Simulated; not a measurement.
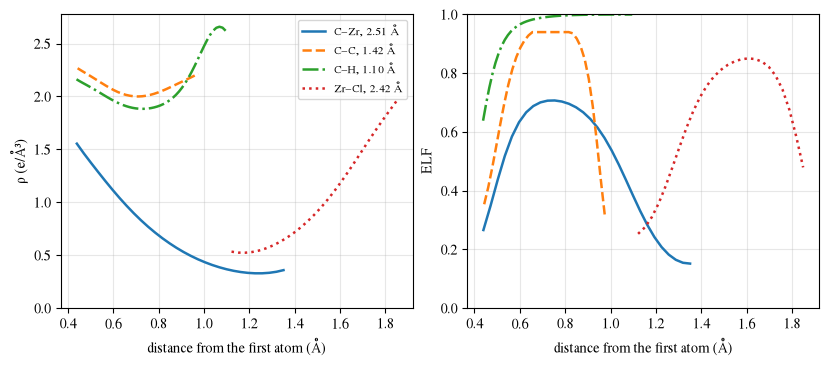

*C$_{10}$H$_{10}$Cl$_{2}$Zr (ZrCp2Cl2). Electron density and electron localisation function along straight lines between neighbouring atoms. The curves leave out the atomic cores.*

Geometry: PBE-D4/def2-SVP; core potentials replace the inner electrons of Zr.

These are results of RKS PBE0-D4/def2-TZVP, not measurements.

The calculation's input:

```
crystal:
  periodic: [false, false, false]
  atoms:
    - {symbol: Zr, position_ang: [0.695527, 0.003031, 0.002106]}
    - {symbol: C, position_ang: [-1.344413, 0.198357, 1.478012]}
    - {symbol: C, position_ang: [-0.432587, 1.195203, 1.924409]}
    - {symbol: C, position_ang: [0.696892, 0.532100, 2.500050]}
    - {symbol: C, position_ang: [0.486272, -0.866357, 2.396635]}
    - {symbol: C, position_ang: [-0.764908, -1.080386, 1.741373]}
    - {symbol: H, position_ang: [-2.322262, 0.379737, 1.016686]}
    - {symbol: H, position_ang: [-0.567417, 2.281003, 1.843476]}
    - {symbol: H, position_ang: [1.587485, 1.022141, 2.909919]}
    - {symbol: H, position_ang: [1.185884, -1.647750, 2.713193]}
    - {symbol: H, position_ang: [-1.210897, -2.055960, 1.509076]}
    - {symbol: C, position_ang: [-1.181886, -0.631424, -1.548312]}
    - {symbol: C, position_ang: [-0.009513, -1.179112, -2.135849]}
    - {symbol: C, position_ang: [0.830943, -0.098198, -2.538442]}
    - {symbol: C, position_ang: [0.162833, 1.119437, -2.225737]}
    - {symbol: C, position_ang: [-1.072345, 0.797651, -1.596817]}
    - {symbol: H, position_ang: [-2.027682, -1.202647, -1.146294]}
    - {symbol: H, position_ang: [0.228125, -2.245044, -2.228861]}
    - {symbol: H, position_ang: [1.828121, -0.190261, -2.985421]}
    - {symbol: H, position_ang: [0.554824, 2.128552, -2.394896]}
    - {symbol: H, position_ang: [-1.819269, 1.518479, -1.241859]}
    - {symbol: Cl, position_ang: [2.238206, 1.873542, 0.021790]}
    - {symbol: Cl, position_ang: [2.258064, -1.852074, -0.014224]}
basis:
  gaussian: {orbitals: def2-TZVP, initial_orbitals: start.molden}
hamiltonian: {xc: pbe0, dispersion: d4}
scf: {omitted_lower_state_checks: [starts]}
output: {orbitals: {seedname: orbitals}}
```

Run with:

```sh
dft run in.yaml --threads 4 --pin off --events-out ev --progress --plain --max-ram 6963MiB
```

Compare the contacts.

C–Zr (2.51 Å): ρ is about 0.33 e/Å³ halfway; the ELF peaks at about 0.70 in the valence shell of C, 0.8 Å from its nucleus, and is about 0.20 at the midpoint.
C–C (1.42 Å): ρ is about 2 e/Å³ halfway; the ELF peaks at about 0.95 between the atoms: a covalent bond.
C–H (1.10 Å): the density is about 2 e/Å³ at the midpoint; the ELF climbs to about 1 towards the hydrogen, as it does in any bond to H (a covalent bond by its length).
Zr–Cl (2.42 Å): the density is about 0.53 e/Å³ at the midpoint; the ELF peaks at about 0.85 in the valence shell of Cl, 0.8 Å from its nucleus, and is about 0.35 at the midpoint.

The PBE0-D4/def2-TZVP single point behind this (23 atoms in its input) needed 28 s (wall time) on 4 threads of Arm Neoverse V2. The host was shared, so the time is rough. The program was a development build.
